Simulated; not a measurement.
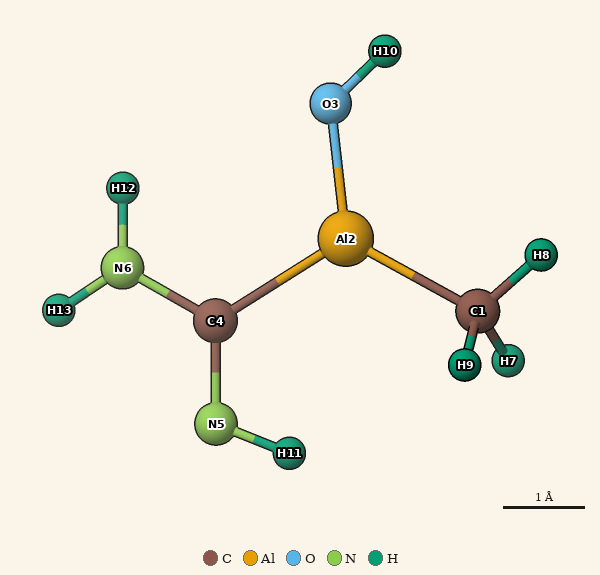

Figure 1. The structure (ball-and-stick view, seen at a tilt; atoms are numbered from 1 in the order of the input). Sticks mark near contacts.

**Two runs on C2H7AlN2O**

System: C2H7AlN2O, SMILES [CH3][Al]([OH])[C](=N)N.
Method of the first run: RKS PBE0-D4/def2-TZVPP.

The geometry comes from this level: PBE0-D4/def2-TZVP. Text and figures count atoms from 1; the logs count them from 0 in places.

## Input, the first run
```yaml
crystal:
  periodic: [false, false, false]
  atoms:
    - {symbol: C, position_ang: [0.025475, -2.161637, 0.234873]}
    - {symbol: Al, position_ang: [0.550930, -0.337243, -0.187342]}
    - {symbol: O, position_ang: [2.019521, 0.116630, -0.913608]}
    - {symbol: C, position_ang: [-0.656204, 1.176313, 0.181537]}
    - {symbol: N, position_ang: [-1.840472, 0.988160, 0.647996]}
    - {symbol: N, position_ang: [-0.228903, 2.448588, -0.043517]}
    - {symbol: H, position_ang: [-0.846875, -2.465731, -0.352492]}
    - {symbol: H, position_ang: [0.823279, -2.881000, 0.034888]}
    - {symbol: H, position_ang: [-0.254291, -2.259878, 1.288287]}
    - {symbol: H, position_ang: [2.722495, -0.477080, -1.169859]}
    - {symbol: H, position_ang: [-2.022627, -0.000076, 0.798238]}
    - {symbol: H, position_ang: [0.619265, 2.614037, -0.551981]}
    - {symbol: H, position_ang: [-0.891292, 3.204217, 0.047681]}
basis:
  gaussian: {orbitals: def2-TZVPP}
hamiltonian: {xc: pbe0, dispersion: d4}
output: {orbitals: {seedname: orbitals}}
```

Hardware: 4 threads of Arm Neoverse V2, 23 GiB of memory available, shared host.

## Output (the first run)
```
Functional definition: PBE0
  parameter a = 0.25
  parameter kappa = 0.804
  parameter beta = 0.06672455060314922
  exchange = (1 - a)*pbe_x(kappa = kappa, mu = beta*pi^2/3) + a*exact_x
  correlation = pbe_c(beta = beta)
1534 factors; their error is unknown
mean field evaluation 1: about -13787.9029 eV, gradient 9.6e1 eV
mean field evaluation 2: about -13766.4765 eV, gradient 1.4e2 eV
mean field evaluation 4: about -13805.5058 eV, gradient 9.3e0 eV
mean field evaluation 8: about -13805.6772 eV, gradient 2.7e-1 eV
mean field evaluation 16: about -13805.6998 eV, gradient 2.6e-4 eV
mean field -13805.69977578 eV, -507.3501089204 hartree, gradient 4.1e-5 eV, S^2 0.000000; 0 other end points of the search recorded, 0 dependent functions left out
reference -13805.69981058 eV, -507.3501101996 hartree; 27, 27 occupied and 268, 268 virtual orbitals, 1534 factors
Total energy: -13805.91718512 eV, -507.3580985663 hartree
```

For the second run the input was changed thus:
```diff
-  gaussian: {orbitals: def2-TZVPP}
+  gaussian: {orbitals: "def2-QZVPP.json"}
```

How does the second run compare with the first run?

The total energy of the second run is 14.7 kcal/mol lower, which measures the change of settings and not a stability. The HOMO goes from −6.57 to −6.64 eV. The LUMO goes from −0.74 to −0.81 eV. The basis functions go from 295 to 565. On the same kind of shared host the second run took about 2.9 times as long.

## Output (the second run)
```
Functional definition: PBE0
  parameter a = 0.25
  parameter kappa = 0.804
  parameter beta = 0.06672455060314922
  exchange = (1 - a)*pbe_x(kappa = kappa, mu = beta*pi^2/3) + a*exact_x
  correlation = pbe_c(beta = beta)
1717 factors; their error is unknown
mean field evaluation 1: about -13787.2360 eV, gradient 1.0e2 eV
mean field evaluation 2: about -13763.0768 eV, gradient 1.4e2 eV
mean field evaluation 4: about -13806.1147 eV, gradient 1.0e1 eV
mean field evaluation 8: about -13806.3305 eV, gradient 3.5e-1 eV
mean field evaluation 16: about -13806.3389 eV, gradient 2.9e-4 eV
mean field -13806.33889450 eV, -507.3735961001 hartree, gradient 3.3e-5 eV, S^2 0.000000; 0 other end points of the search recorded, 0 dependent functions left out
reference -13806.33893854 eV, -507.3735977185 hartree; 27, 27 occupied and 538, 538 virtual orbitals, 1717 factors
Total energy: -13806.55631307 eV, -507.3815860852 hartree
```

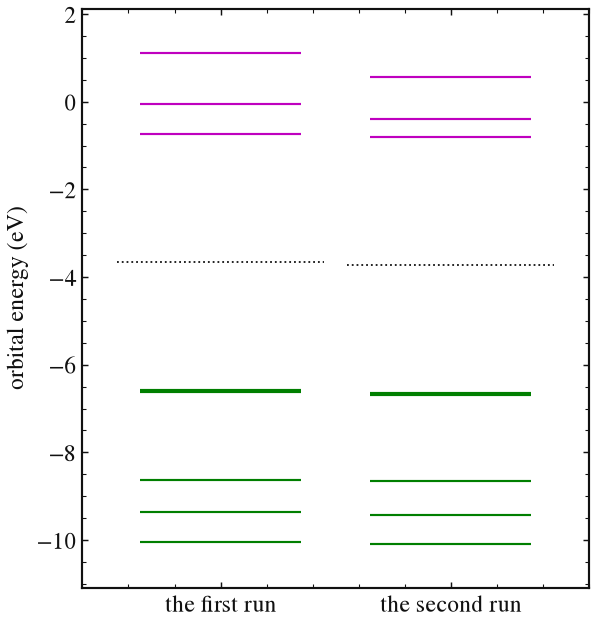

Figure 2. The five highest filled and three lowest empty orbital energies of the two runs; the dotted lines part filled from empty levels. The HOMO–LUMO gap is 5.83 eV in the first run and 5.83 eV in the second run.

## The two runs side by side

| quantity | the first run | the second run |
| --- | --- | --- |
| outcome | converged | converged |
| total energy (hartree) | −507.358099 | −507.381586 |
| HOMO (eV) | −6.57 | −6.64 |
| LUMO (eV) | −0.74 | −0.81 |
| basis functions | 295 | 565 |
| wall time (shared host) | 4.2 s | 12 s |
